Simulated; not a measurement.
# The band structure of CaI₂

A single layer of CaI₂ with a hexagonal cell, 3.6 Å from its lowest to its highest nuclei; a = 4.348 Å in the plane. The bands below were computed with PBEsol (a plane-wave cutoff of 420 eV and 6 × 6 × 1 k-points). Dots are the computed points. Zero is the top of the valence band.

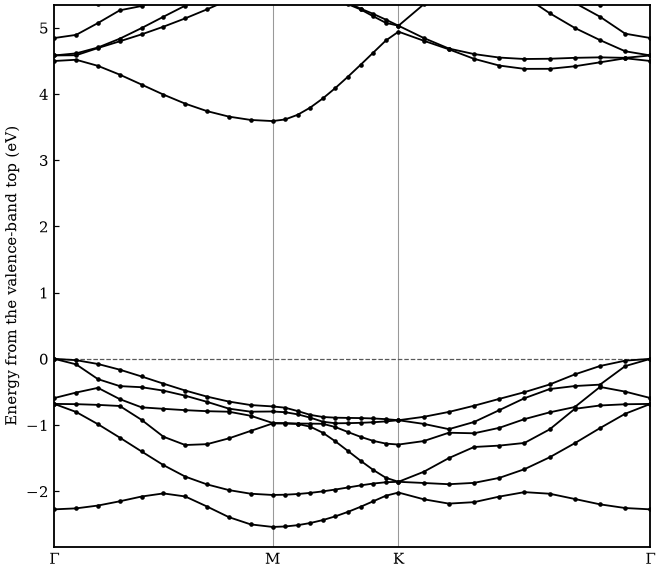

**Where on the path is the highest filled state?** At Γ.

**Where is the bottom of the conduction band?** At M.

**Is the gap on this path direct, and how large is it?** Indirect, 3.59 eV; the smallest vertical gap is 4.30 eV.

PBEsol as a rule gives too small a gap, so the measured one is probably larger. Spin–orbit coupling is left out.

Run time: 4.3 s on 4 threads of Arm Neoverse V2, shared host (SCF and bands, PBEsol, CaI2, 3 atoms, k-mesh 6×6×1, cutoff 420 eV).
